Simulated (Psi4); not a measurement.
Single-point calculation, with input and output: C5H5

- system: C5H5, multiplicity 2
- method: CAM-B3LYP/def2-SVP, UKS (Psi4 1.11)

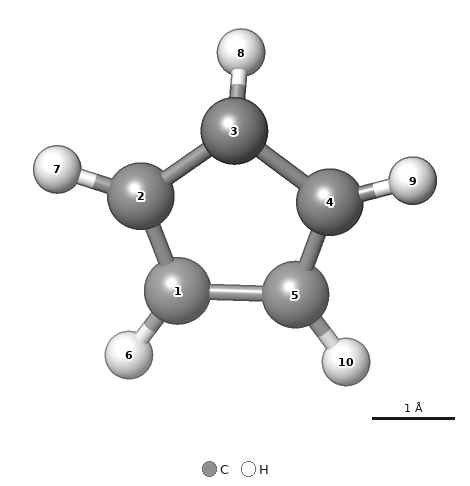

**Figure 1.** The structure (ball-and-stick view, seen at a tilt; atoms are numbered from 1 in the order of the input).

Input file (run.py):
```python
import psi4

psi4.set_memory(1600000000)
psi4.set_num_threads(1)
psi4.set_output_file('output.dat', False)

mol = psi4.geometry("""
0 2
C     -2.25047484     0.82316470    -0.47847865
C     -1.37572062     0.02910178     1.76576009
C      1.31524938    -0.76496114     1.47738788
C      1.84418373    -0.30613563    -1.25477815
C     -0.24453056     0.61491688    -2.35988998
H     -4.13755535     1.51310371    -0.86152614
H     -2.40996773    -0.04459754     3.52641792
H      2.58155486     0.32711159     2.70608781
H      3.64263608    -0.67501017    -2.15164217
H     -0.43955030     1.12911136    -4.33011844
units au
symmetry c1
""")

psi4.set_options(dict(basis='def2-SVP', reference='uks'))

e, wfn = psi4.energy('cam-b3lyp', return_wfn=True)
print(f'cam-b3lyp energy: {e:.10f} Eh')
for k, v in sorted(psi4.core.scalar_variables().items()):
    print(f'{k:45s} {v:18.10f}')
```

Run on 1 thread of Intel Xeon @ 2.50GHz (Skylake/Cascade Lake), 189 GiB of memory available, shared host.

Run as:
```bash
python run.py
```

The program's output:
```
Psi4 1.11 release

   => Loading Basis Set <=

    Name: DEF2-SVP
    Role: ORBITAL
    Keyword: BASIS

         ---------------------------------------------------------
                                   SCF
                              UKS Reference
                        1 Threads,   1525 MiB Core
         ---------------------------------------------------------

  ==> Geometry <==

    Molecular point group: c1
    Full point group: C1

    Geometry (in Bohr), charge = 0, multiplicity = 2:

       Center              X                  Y                   Z               Mass
    ------------   -----------------  -----------------  -----------------  -----------------
         C           -2.107416843500     0.715224100616    -0.304437892083    12.000000000000
         C           -1.232662623500    -0.078838819384     1.939800847917    12.000000000000
         C            1.458307376500    -0.872901739384     1.651428637917    12.000000000000
         C            1.987241726500    -0.414076229384    -1.080737392083    12.000000000000
         C           -0.101472563500     0.506976280616    -2.185849222083    12.000000000000
         H           -3.994497353500     1.405163110616    -0.687485382083     1.007825032230
         H           -2.266909733500    -0.152538139384     3.700458677917     1.007825032230
         H            2.724612856500     0.219170990616     2.880128567917     1.007825032230
         H            3.785694076500    -0.782950769384    -1.977601412083     1.007825032230
         H           -0.296492303500     1.021170760616    -4.156077682083     1.007825032230

  Running in c1 symmetry.

  Rotational constants: A =      0.30841  B =      0.28167  C =      0.14906 [cm^-1]
  Rotational constants: A =   9245.83784  B =   8444.23875  C =   4468.63129 [MHz]
  Nuclear repulsion =  148.558123326270021

  Charge       = 0
  Multiplicity = 2
  Electrons    = 35
  Nalpha       = 18
  Nbeta        = 17

  ==> Algorithm <==

  SCF Algorithm Type is DF.
  DIIS enabled.
  MOM disabled.
  Fractional occupation disabled.
  Guess Type is SAD.
  Energy threshold   = 1.00e-06
  Density threshold  = 1.00e-06
  Integral threshold = 1.00e-12

  ==> Primary Basis <==

  Basis Set: DEF2-SVP
    Blend: DEF2-SVP
    Number of shells: 45
    Number of basis functions: 95
    Number of Cartesian functions: 100
    Spherical Harmonics?: true
    Max angular momentum: 2

  ==> DFT Potential <==

   => LibXC <=

    Version 7.1.2

   => Composite Functional: CAM-B3LYP <=

    CAM-B3LYP Hyb-GGA Exchange-Correlation Functional

    Deriv               =              1
    GGA                 =           TRUE
    Meta                =          FALSE

    Exchange Hybrid     =           TRUE
    MP2 Hybrid          =          FALSE

   => Exchange Functionals <=

    0.3500         Becke 88 [omega = 0.3300]
    0.4600   Short-range recipe for B88 functional - erf [omega = 0.3300]

   => Exact (HF) Exchange <=

    0.4600            HF,LR [omega = 0.3300]
    0.1900               HF

   => Correlation Functionals <=

    0.1900   Vosko, Wilk & Nusair (VWN5)
    0.8100   Lee, Yang & Parr

   => LibXC Density Thresholds  <==

    XC_HYB_GGA_XC_CAM_B3LYP:  1.00E-14

   => Molecular Quadrature <=

    Radial Scheme          =       TREUTLER
    Pruning Scheme         =           NONE
    Nuclear Scheme         =       TREUTLER

    Blocking Scheme        =         OCTREE
    BS radius alpha        =              1
    Pruning alpha          =              1
    Radial Points          =             75
    Spherical Points       =            302
    Total Points           =         212764
    Total Blocks           =           1627
    Max Points             =            256
    Max Functions          =             95
    Weights Tolerance      =       1.00E-15

   => Loading Basis Set <=

    Name: (DEF2-SVP AUX)
    Role: JKFIT
    Keyword: DF_BASIS_SCF

  ==> Integral Setup <==

  DFHelper Memory: AOs need 0.097 GiB; user supplied 0.612 GiB.
  SCF_SUBTYPE=INCORE selected. In-core MEM_DF algorithm will be used.
  Using in-core AOs.

  ==> MemDFJK: Density-Fitted J/K Matrices <==

    J tasked:                   Yes
    K tasked:                   Yes
    wK tasked:                  Yes
    Omega:                3.300E-01
    Memory [MiB]:               627
    Algorithm:                 Core
    Schwarz Cutoff:           1E-12
    Mask sparsity (%):       0.1330
    Fitting Condition:        1E-10

   => Auxiliary Basis Set <=

  Basis Set: (DEF2-SVP AUX)
    Blend: DEF2-UNIVERSAL-JKFIT
    Number of shells: 155
    Number of basis functions: 465
    Number of Cartesian functions: 545
    Spherical Harmonics?: true
    Max angular momentum: 4

  Cached 100.0% of DFT collocation blocks in 0.505 [GiB].

  Minimum eigenvalue in the overlap matrix is 9.3366704755E-04.
  Reciprocal condition number of the overlap matrix is 1.4706376945E-04.
    Using symmetric orthogonalization.

  ==> Pre-Iterations <==

  SCF Guess: Superposition of Atomic Densities via on-the-fly atomic UHF (no occupation information).

   -------------------------
    Irrep   Nso     Nmo
   -------------------------
     A         95      95
   -------------------------
    Total      95      95
   -------------------------

  ==> Iterations <==

                           Total Energy        Delta E     RMS |[F,P]|

   @DF-UKS iter SAD:  -192.73071992431235   -1.92731e+02   0.00000e+00
   @DF-UKS iter   1:  -192.95563286723234   -2.24913e-01   6.33419e-03 ADIIS/DIIS
   @DF-UKS iter   2:  -193.01808463936584   -6.24518e-02   5.70149e-03 ADIIS/DIIS
   @DF-UKS iter   3:  -193.17351354842418   -1.55429e-01   5.51174e-04 ADIIS/DIIS
   @DF-UKS iter   4:  -193.17487043798803   -1.35689e-03   3.95224e-04 ADIIS/DIIS
   @DF-UKS iter   5:  -193.17582987576151   -9.59438e-04   9.61975e-05 DIIS
   @DF-UKS iter   6:  -193.17597757814966   -1.47702e-04   4.44103e-05 DIIS
   @DF-UKS iter   7:  -193.17601649689280   -3.89187e-05   2.37590e-05 DIIS
   @DF-UKS iter   8:  -193.17602569621860   -9.19933e-06   4.32553e-06 DIIS
   @DF-UKS iter   9:  -193.17602629510401   -5.98885e-07   2.06608e-06 DIIS
   @DF-UKS iter  10:  -193.17602649253610   -1.97432e-07   9.55884e-07 DIIS
  Energy and wave function converged.

  ==> Post-Iterations <==

   Electrons on quadrature grid:
      Nalpha   =   17.9999944219 ; deviation = -5.578e-06
      Nbeta    =   16.9999872926 ; deviation = -1.271e-05
      Ntotal   =   34.9999817146 ; deviation = -1.829e-05

   @Spin Contamination Metric:   1.883045896E-02
   @S^2 Expected:                7.500000000E-01
   @S^2 Observed:                7.688304590E-01
   @S   Expected:                5.000000000E-01
   @S   Observed:                5.000000000E-01

    Orbital Energies [Eh]
    ---------------------

    Alpha Occupied:

       1A    -10.291541     2A    -10.263843     3A    -10.263732
       4A    -10.254591     5A    -10.254566     6A     -0.944691
       7A     -0.782198     8A     -0.774395     9A     -0.614078
      10A     -0.603712    11A     -0.588461    12A     -0.479797
      13A     -0.469137    14A     -0.440051    15A     -0.430291
      16A     -0.412338    17A     -0.307687    18A     -0.282422

    Alpha Virtual:

      19A      0.056362    20A      0.119199    21A      0.123654
      22A      0.153916    23A      0.160955    24A      0.176719
      25A      0.181427    26A      0.257680    27A      0.287948
      28A      0.378327    29A      0.390396    30A      0.419297
      31A      0.479818    32A      0.490104    33A      0.505935
      34A      0.535213    35A      0.544479    36A      0.552731
      37A      0.567644    38A      0.591485    39A      0.611943
      40A      0.652427    41A      0.673442    42A      0.695485
      43A      0.698228    44A      0.732072    45A      0.738303
      46A      0.742640    47A      0.769337    48A      0.800219
      49A      0.822273    50A      0.828192    51A      0.863326
      52A      0.919629    53A      1.089938    54A      1.192087
      55A      1.264675    56A      1.286522    57A      1.329384
      58A      1.351460    59A      1.362731    60A      1.598209
      61A      1.612646    62A      1.677887    63A      1.692917
      64A      1.751326    65A      1.763590    66A      1.795020
      67A      1.807486    68A      1.876558    69A      1.890155
      70A      1.902251    71A      1.958780    72A      2.005295
      73A      2.010350    74A      2.063876    75A      2.113571
      76A      2.135559    77A      2.190585    78A      2.208711
      79A      2.306440    80A      2.318163    81A      2.330330
      82A      2.403895    83A      2.492235    84A      2.610447
      85A      2.624052    86A      2.644484    87A      2.705138
      88A      2.770458    89A      2.793179    90A      2.856370
      91A      2.911483    92A      2.961757    93A      3.197938
      94A      3.301024    95A      3.556003

    Beta Occupied:

       1A    -10.278469     2A    -10.260788     3A    -10.260699
       4A    -10.255959     5A    -10.255932     6A     -0.935228
       7A     -0.780777     8A     -0.751934     9A     -0.607624
      10A     -0.598727    11A     -0.583499    12A     -0.467981
      13A     -0.462953    14A     -0.434742    15A     -0.423813
      16A     -0.387230    17A     -0.282465

    Beta Virtual:

      18A     -0.073829    19A      0.086847    20A      0.126429
      21A      0.136724    22A      0.158060    23A      0.161109
      24A      0.178675    25A      0.182955    26A      0.266859
      27A      0.297116    28A      0.381883    29A      0.395975
      30A      0.423361    31A      0.481107    32A      0.494666
      33A      0.520471    34A      0.540186    35A      0.556456
      36A      0.557346    37A      0.591467    38A      0.594358
      39A      0.625402    40A      0.659284    41A      0.681391
      42A      0.696053    43A      0.705548    44A      0.740096
      45A      0.743567    46A      0.750358    47A      0.771515
      48A      0.802841    49A      0.829535    50A      0.833768
      51A      0.867430    52A      0.921539    53A      1.090504
      54A      1.195249    55A      1.270605    56A      1.294264
      57A      1.332806    58A      1.357412    59A      1.370371
      60A      1.607015    61A      1.633021    62A      1.680413
      63A      1.694261    64A      1.758480    65A      1.770617
      66A      1.799277    67A      1.808390    68A      1.880533
      69A      1.902859    70A      1.915718    71A      1.962443
      72A      2.013540    73A      2.015787    74A      2.066138
      75A      2.116545    76A      2.139980    77A      2.207892
      78A      2.215337    79A      2.317812    80A      2.321906
      81A      2.344058    82A      2.417823    83A      2.495770
      84A      2.625321    85A      2.635700    86A      2.651954
      87A      2.711546    88A      2.772140    89A      2.801472
      90A      2.856487    91A      2.914080    92A      2.974926
      93A      3.202006    94A      3.304945    95A      3.558128

    Final Occupation by Irrep:
              A
    DOCC [    17 ]
    SOCC [     1 ]
    NA   [    18 ]
    NB   [    17 ]

  @DF-UKS Final Energy:  -193.17602649253610

   => Energetics <=

    Nuclear Repulsion Energy =            148.5581233262700209
    One-Electron Energy =                -552.7857760731073995
    Two-Electron Energy =                 231.8766726038199124
    DFT Exchange-Correlation Energy =     -20.8250463495186011
    Empirical Dispersion Energy =           0.0000000000000000
    VV10 Nonlocal Energy =                  0.0000000000000000
    Total Energy =                       -193.1760264925360957

  UHF NO Occupations:
  HONO-2 :   16  A 1.9978498
  HONO-1 :   17  A 1.9936253
  HONO-0 :   18  A 1.0000000
  LUNO+0 :   19  A 0.0063747
  LUNO+1 :   20  A 0.0021502
  LUNO+2 :   21  A 0.0003365
  LUNO+3 :   22  A 0.0002665

Computation Completed

Properties will be evaluated at   0.000000,   0.000000,   0.000000 [a0]

Properties computed using the SCF density matrix

 Multipole Moments:

 ------------------------------------------------------------------------------------
     Multipole            Electronic (a.u.)      Nuclear  (a.u.)        Total (a.u.)
 ------------------------------------------------------------------------------------

 L = 1.  Multiply by 2.5417464519 to convert [e a0] to [Debye]
 Dipole X            :          0.0241564           -0.0236100            0.0005463
 Dipole Y            :         -0.6421693            0.8483175            0.2061482
 Dipole Z            :          0.0970505           -0.1193474           -0.0222968
 Magnitude           :                                                    0.2073512

 ------------------------------------------------------------------------------------

	total time  =         46 seconds =       0.77 minutes
```

Results in brief:

| quantity | value |
| --- | --- |
| outcome | converged |
| total energy | −193.176026 hartree |
| basis functions | 95 |
| ⟨S²⟩ | 0.769 |
| dipole moment | 0.53 D |
| wall time | 53 s |
| peak memory | 0.83 GiB |
